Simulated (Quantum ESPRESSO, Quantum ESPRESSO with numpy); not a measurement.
# Band extrema and thermoelectric coefficients of KMgBr3 (invented, perovskite type), part 5 of 6

Wanted: the gap, valleys, effective masses and constant-relaxation-time transport of KMgBr3 (invented, perovskite type).

Quantum ESPRESSO 7.5; DFT PBE, scalar-relativistic, plane waves, GBRV ultrasoft pseudopotentials.

So far, gap on the ground-state mesh (eV): step 2 (a first look on a coarse mesh) 2.65; step 3 (relaxing cell and atoms, occupations fixed, SCF threshold …) 2.66. The relaxed cell has a = 5.354 Å (conventional setting).

### 7. Curvature at the band edges

Central differences along 13 directions give the curvature at each extremum. Two step lengths are used, which the caption names.

File bands.in:

```
&CONTROL
  verbosity = 'high'
  calculation = 'bands'
  prefix      = 'x'
  outdir      = './tmp'
  pseudo_dir  = './pseudo'
/
&SYSTEM
  nbnd = 31
  ibrav       = 0
  nat         = 5
  ntyp        = 3
  ecutwfc     = 45.0
  ecutrho     = 270.0
  occupations = 'fixed'
/
&ELECTRONS
  diago_full_acc = .true.
  diago_thr_init = 1.0d-9
  conv_thr         = 1.0d-12
  mixing_beta      = 0.7
  electron_maxstep = 100
/
ATOMIC_SPECIES
 K      39.0983  K.upf
 Mg     24.3050  Mg.upf
 Br     79.9040  Br.upf
CELL_PARAMETERS angstrom
     5.354254915    0.000000000    0.000000000
     0.000000000    5.354254915    0.000000000
     0.000000000    0.000000000    5.354254915
ATOMIC_POSITIONS crystal
 K      0.000000000   0.000000000   0.000000000
 Mg     0.500000000   0.500000000   0.500000000
 Br     0.500000000   0.500000000   0.000000000
 Br     0.500000000   0.000000000   0.500000000
 Br     0.000000000   0.500000000   0.500000000
K_POINTS crystal
 159
   0.000000000  0.000000000  0.000000000 1
   0.006817249  0.000000000  0.000000000 1
   0.000000000  0.006817249  0.000000000 1
   0.000000000  0.000000000  0.006817249 1
   0.004820523  0.004820523  0.000000000 1
   0.004820523 -0.004820523  0.000000000 1
   0.004820523  0.000000000  0.004820523 1
   0.004820523  0.000000000 -0.004820523 1
      [... 151 more points cut here ...]
```

Started as:

```bash
> OMP_NUM_THREADS=1 mpirun -n 4 pw.x -nk 4 -in bands.in > bands.out
```

Output:

```text
[banner, memory and clock lines left out]
Program PWSCF v.7.5

     Atomic positions and unit cell read from directory:
     ./tmp/x.save/

     Message from routine setup:
     using ibrav=0 with symmetry is DISCOURAGED, use correct ibrav instead

     G-vector sticks info

     bravais-lattice index     =            0
     lattice parameter (alat)  =      10.1181  a.u.
     unit-cell volume          =    1035.8425 (a.u.)^3
     number of atoms/cell      =            5
     number of atomic types    =            3
     number of electrons       =        40.00
     number of Kohn-Sham states=           31
     kinetic-energy cutoff     =      45.0000  Ry
     charge density cutoff     =     270.0000  Ry
     Exchange-correlation=  SLA  PW   PBX  PBC
                           (   1   4   3   4   0   0   0)

     celldm(1)=  10.118075  celldm(2)=   0.000000  celldm(3)=   0.000000
     celldm(4)=   0.000000  celldm(5)=   0.000000  celldm(6)=   0.000000

     crystal axes: (cart. coord. in units of alat)
               a(1) = (   1.000000   0.000000   0.000000 )
               a(2) = (   0.000000   1.000000   0.000000 )
               a(3) = (   0.000000   0.000000   1.000000 )

     reciprocal axes: (cart. coord. in units 2 pi/alat)
               b(1) = (  1.000000  0.000000  0.000000 )
               b(2) = (  0.000000  1.000000  0.000000 )
               b(3) = (  0.000000  0.000000  1.000000 )

     PseudoPot. # 1 for K  read from file:
     ./pseudo/K.upf
     Pseudo is Ultrasoft + core correction, Zval =  9.0
     Using radial grid of  841 points,  6 beta functions with:
                l(1) =   0
                l(2) =   0
                l(3) =   1
                l(4) =   1
                l(5) =   2
                l(6) =   2
     Q(r) pseudized with  6 coefficients,  rinner =    1.500   1.500   1.500
                                                       1.500   1.500

     PseudoPot. # 2 for Mg read from file:
     ./pseudo/Mg.upf
     Pseudo is Ultrasoft, Zval = 10.0
     Using radial grid of  821 points,  7 beta functions with:
                l(1) =   0
                l(2) =   0
                l(3) =   0
                l(4) =   1
                l(5) =   1
                l(6) =   2
                l(7) =   2
     Q(r) pseudized with  8 coefficients,  rinner =    1.200   1.200   1.200
                                                       1.200   1.200

     PseudoPot. # 3 for Br read from file:
     ./pseudo/Br.upf
     Pseudo is Ultrasoft + core correction, Zval =  7.0
     Using radial grid of  879 points,  6 beta functions with:
                l(1) =   0
                l(2) =   0
                l(3) =   1
                l(4) =   1
                l(5) =   2
                l(6) =   2
     Q(r) pseudized with  8 coefficients,  rinner =    1.100   1.100   1.100
                                                       1.100   1.100

     atomic species   valence    mass     pseudopotential
     K                 9.00    39.09830     K ( 1.00)
     Mg               10.00    24.30500     Mg( 1.00)
     Br                7.00    79.90400     Br( 1.00)

     48 Sym. Ops., with inversion, found

   Cartesian axes

     site n.     atom                  positions (alat units)
         1        K      tau(   1) = (   0.0000000   0.0000000   0.0000000  )
         2        Mg     tau(   2) = (   0.5000000   0.5000000   0.5000000  )
         3        Br     tau(   3) = (   0.5000000   0.5000000   0.0000000  )
         4        Br     tau(   4) = (   0.5000000   0.0000000   0.5000000  )
         5        Br     tau(   5) = (   0.0000000   0.5000000   0.5000000  )

   Crystallographic axes

     site n.     atom                  positions (cryst. coord.)
         1        K      tau(   1) = (  0.0000000  0.0000000  0.0000000  )
         2        Mg     tau(   2) = (  0.5000000  0.5000000  0.5000000  )
         3        Br     tau(   3) = (  0.5000000  0.5000000  0.0000000  )
         4        Br     tau(   4) = (  0.5000000  0.0000000  0.5000000  )
         5        Br     tau(   5) = (  0.0000000  0.5000000  0.5000000  )

     number of k points=   159
                       cart. coord. in units 2pi/alat
        k(    1) = (   0.0000000   0.0000000   0.0000000), wk =   0.0125786
        k(    2) = (   0.0068172   0.0000000   0.0000000), wk =   0.0125786
        k(    3) = (   0.0000000   0.0068172   0.0000000), wk =   0.0125786
        k(    4) = (   0.0000000   0.0000000   0.0068172), wk =   0.0125786
        k(    5) = (   0.0048205   0.0048205   0.0000000), wk =   0.0125786
        k(    6) = (   0.0048205  -0.0048205   0.0000000), wk =   0.0125786
        [...]

                       cryst. coord.
        k(    1) = (   0.0000000   0.0000000   0.0000000), wk =   0.0125786
        k(    2) = (   0.0068172   0.0000000   0.0000000), wk =   0.0125786
        k(    3) = (   0.0000000   0.0068172   0.0000000), wk =   0.0125786
        k(    4) = (   0.0000000   0.0000000   0.0068172), wk =   0.0125786
        k(    5) = (   0.0048205   0.0048205   0.0000000), wk =   0.0125786
        k(    6) = (   0.0048205  -0.0048205   0.0000000), wk =   0.0125786
        [...]

     Dense  grid:    77605 G-vectors     FFT dimensions: (  54,  54,  54)

     Smooth grid:    42211 G-vectors     FFT dimensions: (  45,  45,  45)

     Dynamical RAM for                 wfc:       2.50 MB

     Dynamical RAM for     wfc (w. buffer):       2.50 MB

     Dynamical RAM for           str. fact:       3.55 MB

     Dynamical RAM for           local pot:       0.00 MB

     Dynamical RAM for          nlocal pot:       7.33 MB

     Dynamical RAM for                qrad:       5.28 MB

     Dynamical RAM for          rho,v,vnew:       7.16 MB

     Dynamical RAM for           G-vectors:       4.76 MB

     Dynamical RAM for          h,s,v(r/c):       0.18 MB

     Dynamical RAM for          <psi|beta>:       0.04 MB

     Dynamical RAM for                 psi:       5.00 MB

     Dynamical RAM for                hpsi:       5.00 MB

     Dynamical RAM for                spsi:       5.00 MB

     Dynamical RAM for      wfcinit/wfcrot:       5.02 MB

     Dynamical RAM for           addusdens:      62.46 MB

     The potential is recalculated from file :
     ./tmp/x.save/charge-density

     Starting wfcs are   25 randomized atomic wfcs +    6 random wfcs

     Band Structure Calculation
     Davidson diagonalization with overlap

     Computing kpt #:     1  of    40 on this pool

     Computing kpt #:     2  of    40 on this pool
     c_bands:  1 eigenvalues not converged

     Computing kpt #:     3  of    40 on this pool
     c_bands:  1 eigenvalues not converged

     Computing kpt #:     4  of    40 on this pool
     c_bands:  1 eigenvalues not converged

     Computing kpt #:     5  of    40 on this pool
     c_bands:  1 eigenvalues not converged

     Computing kpt #:     6  of    40 on this pool

     Computing kpt #:     7  of    40 on this pool

     Computing kpt #:     8  of    40 on this pool

     Computing kpt #:     9  of    40 on this pool
     c_bands:  1 eigenvalues not converged

     Computing kpt #:    10  of    40 on this pool
     c_bands:  1 eigenvalues not converged

     Computing kpt #:    11  of    40 on this pool

     Computing kpt #:    12  of    40 on this pool

     Computing kpt #:    13  of    40 on this pool

     Computing kpt #:    14  of    40 on this pool

     Computing kpt #:    15  of    40 on this pool
     c_bands:  1 eigenvalues not converged

     Computing kpt #:    16  of    40 on this pool
     c_bands:  1 eigenvalues not converged

[...]
c_bands:  1 eigenvalues not converged

[...]
c_bands:  1 eigenvalues not converged

[...]
c_bands:  1 eigenvalues not converged

[...]
c_bands:  1 eigenvalues not converged

     Computing kpt #:    33  of    40 on this pool
     c_bands:  1 eigenvalues not converged

     Computing kpt #:    34  of    40 on this pool
     c_bands:  1 eigenvalues not converged

     Computing kpt #:    35  of    40 on this pool
     c_bands:  1 eigenvalues not converged

     Computing kpt #:    36  of    40 on this pool
     c_bands:  1 eigenvalues not converged

     Computing kpt #:    37  of    40 on this pool

     Computing kpt #:    38  of    40 on this pool
     c_bands:  1 eigenvalues not converged

     Computing kpt #:    39  of    40 on this pool
     c_bands:  1 eigenvalues not converged

     Computing kpt #:    40  of    40 on this pool
     c_bands:  1 eigenvalues not converged

     ethr =  1.00E-09,  avg # of iterations = 95.0

     End of band structure calculation

          k = 0.0000 0.0000 0.0000 (  5257 PWs)   bands (ev):

   -72.7228 -39.4850 -39.4850 -39.4850 -26.4681 -11.3460 -10.6397 -10.6397
    -9.9305  -9.9305  -9.9305  -0.6190  -0.6190  -0.6190   1.5927   1.5927
     1.5927   1.8869   1.8869   1.8869   5.0241   6.6680   8.5445   8.5445
     8.9397   8.9397   8.9397  11.8227  11.8227  11.8227  13.6273

          k = 0.0068 0.0000 0.0000 (  5257 PWs)   bands (ev):

   -72.7228 -39.4850 -39.4850 -39.4850 -26.4681 -11.3459 -10.6398 -10.6397
    -9.9305  -9.9305  -9.9305  -0.6189  -0.6189  -0.6189   1.5926   1.5926
     1.5926   1.8863   1.8868   1.8868   5.0250   6.6686   8.5448   8.5450
     8.9399   8.9402   8.9402  11.8221  11.8230  11.8230  13.6250

          k = 0.0000 0.0068 0.0000 (  5257 PWs)   bands (ev):

   -72.7228 -39.4850 -39.4850 -39.4850 -26.4681 -11.3459 -10.6398 -10.6397
    -9.9305  -9.9305  -9.9305  -0.6189  -0.6189  -0.6189   1.5926   1.5926
     1.5926   1.8863   1.8868   1.8868   5.0250   6.6686   8.5448   8.5450
     8.9399   8.9402   8.9402  11.8221  11.8230  11.8230  13.6250

          k = 0.0000 0.0000 0.0068 (  5257 PWs)   bands (ev):

   -72.7228 -39.4850 -39.4850 -39.4850 -26.4681 -11.3459 -10.6398 -10.6397
    -9.9305  -9.9305  -9.9305  -0.6189  -0.6189  -0.6189   1.5926   1.5926
     1.5926   1.8863   1.8868   1.8868   5.0250   6.6686   8.5448   8.5450
     8.9399   8.9402   8.9402  11.8221  11.8230  11.8230  13.6245

     [... levels at further points cut ...]
          k = 0.0148-0.0148-0.0148 (  5287 PWs)   bands (ev):

   -72.7228 -39.4850 -39.4850 -39.4850 -26.4681 -11.3451 -10.6403 -10.6403
    -9.9304  -9.9304  -9.9304  -0.6222  -0.6156  -0.6156   1.5896   1.5896
     1.5941   1.8759   1.8861   1.8861   5.0368   6.6759   8.5501   8.5501
     8.9447   8.9461   8.9461  11.8156  11.8253  11.8253  13.6054

     XML data file, pseudopotentials, collected wavefunctions
```

The job ended after 3 min (4 MPI ranks of Intel Xeon Platinum 8488C (Sapphire Rapids), shared host; peak memory 0.13 GiB).

Numbers from this step:

```
gap                             : 2.665 eV
least direct gap at the extrema : 3.137 eV
```

Principal masses from central differences at 0.008 and 0.03 1/Å; none where several bands meet, where no mass tensor could be fitted or where the gap at the point is too small for a parabola; 0.04 and 0.08 1/Å away from Γ, extrapolated to zero step, since the plane-wave count jumps with k. Band extrema:

| band | point | k1 | k2 | k3 | valleys in the zone | degeneracy | E - E_VBM (eV) | direct gap there (eV) | m1 (m_e) | m2 (m_e) | m3 (m_e) | DOS mass of one valley (m_e) | conductivity mass (m_e) | non-parabolicity (1/eV) |
| --- | --- | --- | --- | --- | --- | --- | --- | --- | --- | --- | --- | --- | --- | --- |
| conduction | Γ | 0 | 0 | 0 | 1 | 1 | 2.665 | 3.137 | 0.27 | 0.27 | 0.27 | 0.27 | 0.27 | - |
| valence | R | -0.5 | -0.5 | -0.5 | 1 | 3 | 0 | 5.343 | - | - | - | - | - | - |
| valence | Γ | 0 | 0 | 0 | 1 | 3 | -0.4725 | 3.137 | - | - | - | - | - | - |

Cartesian directions of the cell. Directional masses, by row:

| band | point | branch from the edge | offset from the edge (eV) | m along 100 (m_e) | m along 010 (m_e) | m along 001 (m_e) | m along 110 (m_e) | m along 101 (m_e) | m along 011 (m_e) | m along 111 (m_e) |
| --- | --- | --- | --- | --- | --- | --- | --- | --- | --- | --- |
| conduction | Γ | 1 | 0 | 0.27 | 0.27 | 0.27 | 0.27 | 0.27 | 0.27 | 0.27 |
| valence | R | 1 | 0 | 27 | 27 | 27 | 2.32 | 2.32 | 2.32 | 1.78 |
| valence | R | 2 | 0 | 0.718 | 0.718 | 0.718 | 1 | 1 | 1 | 0.886 |
| valence | R | 3 | 0 | 0.718 | 0.718 | 0.718 | 0.719 | 0.719 | 0.719 | 0.886 |
| valence | Γ | 1 | 0 | 1.9 | 1.9 | 1.9 | 8.04 | 8.04 | 8.04 | 3.92 |
| valence | Γ | 2 | 0 | 1.9 | 1.9 | 1.9 | 1.89 | 1.89 | 1.89 | 3.92 |
| valence | Γ | 3 | 0 | 0.37 | 0.37 | 0.37 | 0.322 | 0.322 | 0.322 | 0.308 |

Band alignment, in eV, zero at the valence-band maximum:

|  | energy (eV) |
| --- | --- |
| conduction Γ | 2.67 |
| valence R | 0.00 |
| valence R | 0.00 |
| valence R | 0.00 |
| valence Γ | -0.47 |
| valence Γ | -0.47 |
| valence Γ | -0.47 |

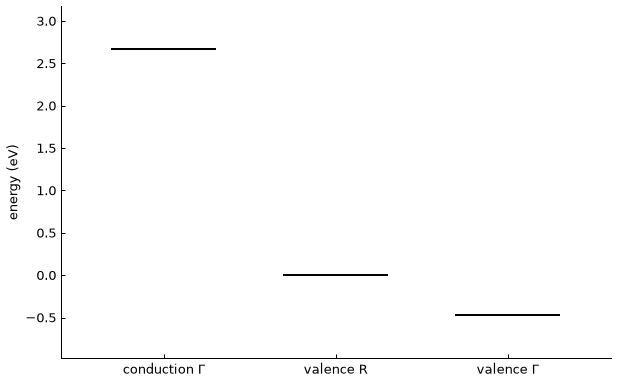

Band alignment.

The refined gap is 2.665 eV, within a few meV of the value on the ground-state mesh. The valence top is threefold here, which spin–orbit coupling would split.

### 8. Transport from the interpolated bands

The bands are interpolated by star functions and summed on a fine mesh. With rigid bands and one relaxation time τ, the Seebeck coefficient is free of τ and the conductivities scale with it.

This step: DFT PBE, scalar-relativistic, plane waves, GBRV ultrasoft pseudopotentials (Quantum ESPRESSO with numpy post-processing).

Numbers from this step:

| Property | Result |
| --- | --- |
| hole density-of-states mass at 300 K | 6.07 m_e, all valleys |
| electron density-of-states mass at 300 K | 0.268 m_e, all valleys; rough where light |
| gap used | 2.665 eV |

(Continued in part 6 of 6.)

[Launcher and loader lines and one remark on files are left out of these logs.]

[Logs are printed without paths, hosts, clocks, repeated set-up lines and the standing remarks that a program may print on its own settings, such as how far it seeks lower states.]

[Hosts, paths, dates, database ids (printed as entryN), source tags and the programs' standing remarks are cut or masked in the printed files.]
